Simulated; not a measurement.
TiClO

Input

```
crystal:
  lattice:
    - [6.76, 0.0, 0.0]
    - [0.0, 3.79, 0.0]
    - [0.0, 0.0, 8.03]
  atoms:
    - { symbol: Ti, position: [0.0, 0.5, 0.1203], spin: 1.0 }
    - { symbol: Ti, position: [0.5, 0.5, 0.1203], spin: -1.0 }
    - { symbol: Ti, position: [0.25, 0.0, 0.8797], spin: -1.0 }
    - { symbol: Ti, position: [0.75, 0.0, 0.8797], spin: 1.0 }
    - { symbol: Cl, position: [0.25, 0.5, 0.3334] }
    - { symbol: Cl, position: [0.75, 0.5, 0.3334] }
    - { symbol: Cl, position: [0.0, 0.0, 0.6666] }
    - { symbol: Cl, position: [0.5, 0.0, 0.6666] }
    - { symbol: O, position: [0.25, 0.5, 0.9433] }
    - { symbol: O, position: [0.75, 0.5, 0.9433] }
    - { symbol: O, position: [0.0, 0.0, 0.0567] }
    - { symbol: O, position: [0.5, 0.0, 0.0567] }
magnetization:
  spin_polarized: true
scf:
  occupations: { method: gaussian, width: 0.02 }
output:
  forces: true
  stress: true
  eigenvalues: true
  populations: true
  write_density: true
  write_potential: true
  elf: true
  volumetric_format: npy
kpoints:
  mp_grid: { grid: [4, 8, 3] }
hamiltonian:
  xc: r2scan
```

Run with:

```sh
dft run input.yaml --threads 4 --pin off --max-ram 8192MiB --backend cpu --events-out ev --progress --plain --runs-dir out
```

Below, planes, directions and counts refer to the cell of the magnetic structure (a = 6.76 Å, b = 3.79 Å, c = 8.03 Å, α = 90.00°, β = 90.00°, γ = 90.00°).

Space group Pmmn; spin-polarised.

Method: DFT r2SCAN, scalar-relativistic, plane waves, PAW.

Core electrons are frozen (PAW), and the valence fields are smoothed inside the atomic spheres.

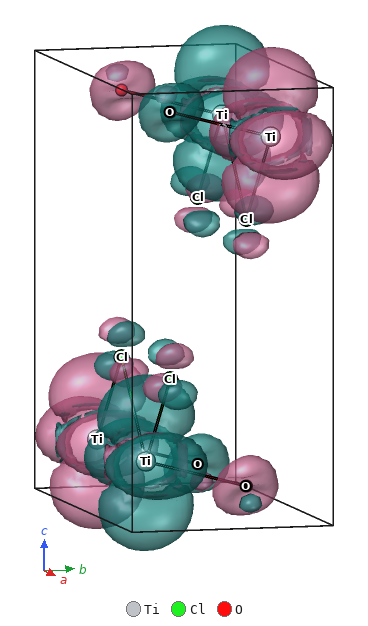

Figure 1. Isosurfaces of the spin density (up minus down) at +0.015 (teal) and −0.015 e/Å³ (pink), seen slightly off an axis. Sticks mark near contacts.

### Where is the spin, and how is it ordered?

The spin density sits on Ti: +0.7 μB (×2) and −0.7 μB (×2) in one cell of 12 atoms: antiferromagnetic in this solution, which needn't be the ground state, with some nearest magnetic neighbours parallel and some opposed. The cell of the calculation (12 atoms) carries 0.0 μB of net spin moment.

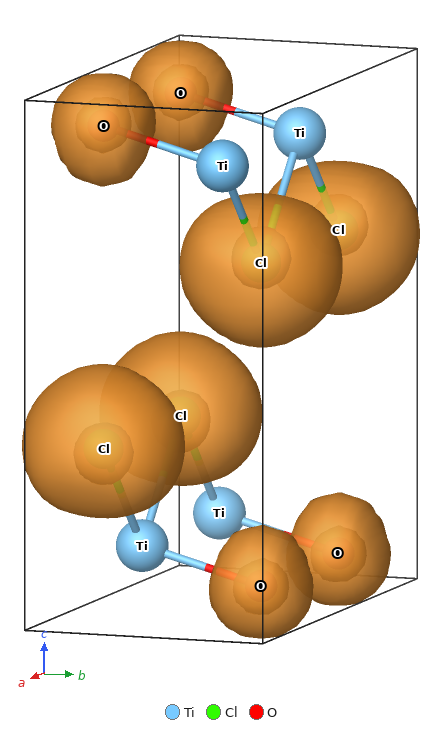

Figure 2. Isosurface of the ELF at 0.75 (orange), seen slightly off an axis. Core shells and regions of very low density are left out. Sticks mark near contacts.

### Identify the bonds, lone pairs and shells in this picture.

The surface consists of four regions wrapped around Cl (the valence shell of each) and four regions wrapped around O (the valence shell of each), counted in one cell of 12 atoms. Any copies at cell faces, edges or corners count once.


Ti–O (1.96 Å): the ELF peaks at about 0.85 in the valence shell of O, 0.6 Å from its nucleus, and is about 0.20 at the midpoint: no localised pair shows between them. Ti–Cl (2.41 Å): the ELF peaks at about 0.85 in the valence shell of Cl, 0.8 Å from its nucleus, and is about 0.40 at the midpoint.

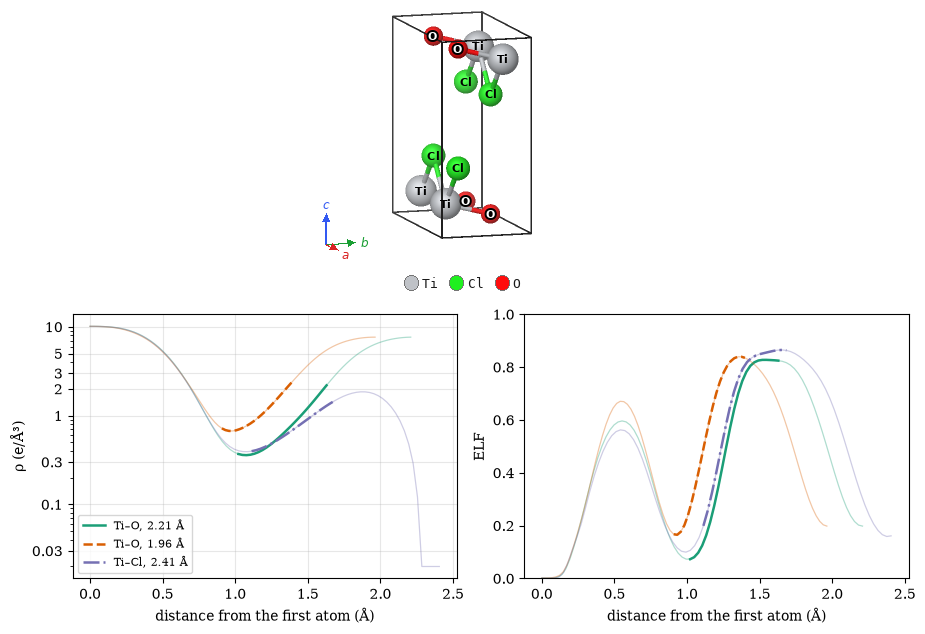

Figure 3. Valence pseudo-density and ELF along straight lines between neighbouring atoms. Thin, pale parts lie inside the atomic spheres. The structure is drawn too.

### What can be read from the curves?

Ti–O (2.21 Å): ρ at the midpoint is about 0.36 e/Å³; the ELF peaks at about 0.85 in the valence shell of O, 0.7 Å from its nucleus, and is about 0.10 at the midpoint: no localised pair shows between them.
Ti–O (1.96 Å): ρ is about 0.67 e/Å³ halfway; the ELF peaks at about 0.85 in the valence shell of O, 0.6 Å from its nucleus, and is about 0.20 at the midpoint; no localised pair shows between them.
Ti–Cl (2.41 Å): ρ is about 0.44 e/Å³ halfway; the ELF peaks at about 0.85 in the valence shell of Cl, 0.8 Å from its nucleus, and is about 0.40 at the midpoint.

### Does the calculation give a band gap?

It is gapped, with a Kohn–Sham gap of 0.35 eV on the k-point mesh, an upper bound to the gap of this method.

Timing: the r2SCAN single point behind this (12 atoms in its input) took 45 s (wall time) on 4 threads of Intel Xeon Platinum 8488C (Sapphire Rapids), with a peak memory of 1.7 GiB. The host was shared with other jobs. The program was a development build.
